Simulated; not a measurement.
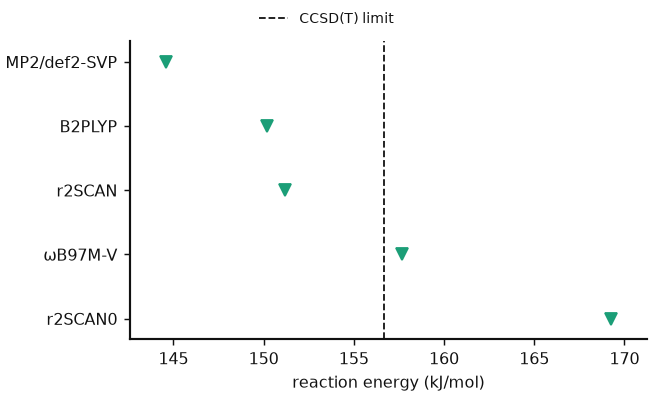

Electronic reaction energy of CuI ([Cu][I]) + C₃H₁₀OSi (C[Si](C)(C)O) → C₃H₉CuOSi (C[Si](C)(C)[O][Cu]) + HI (I) (SMILES in brackets) at several levels (functionals in def2-TZVPP unless a basis is named), isolated molecules at PBE0-D4 triple-zeta geometries, minima by their frequencies, no zero-point or thermal terms. The line is frozen-core CCSD(T) at the basis limit (MP2 extrapolated from triple and quadruple zeta, plus CCSD(T) less MP2 in a smaller set). Choice of cores on heavy atoms: Zn/Cu 3s3p. B2PLYP holds a correlation term that converges slowly with the basis, so part of the distance to the limit is basis error. No dispersion term is added to B2PLYP, r2SCAN and r2SCAN0. The distance of MP2/def2-SVP to the limit includes basis error. Core potentials past Kr. The limit lies 11.5 kJ/mol from CCSD(T)/def2-TZVPP, so the line itself is uncertain by a part of that.

Question: Which level comes closest to the line (CCSD(T) limit), and which misses most?

Answer: Closest ωB97M-V (157.7 kJ/mol), against 156.7 kJ/mol; farthest r2SCAN0 (169.3 kJ/mol).

Question: Give the values.

Answer:
```csv
level,kJ/mol,less CCSD(T) limit
MP2/def2-SVP,144.6,−12.1
B2PLYP,150.2,−6.4
r2SCAN,151.2,−5.5
ωB97M-V,157.7,1.0
r2SCAN0,169.3,12.6
CCSD(T) limit,156.7,0.0
```

Caveats: no scalar relativity up to krypton; outer-core shells are correlated without core-valence functions, which makes the correlated values less sure; spin-orbit coupling is left out, and with I it can shift these values.
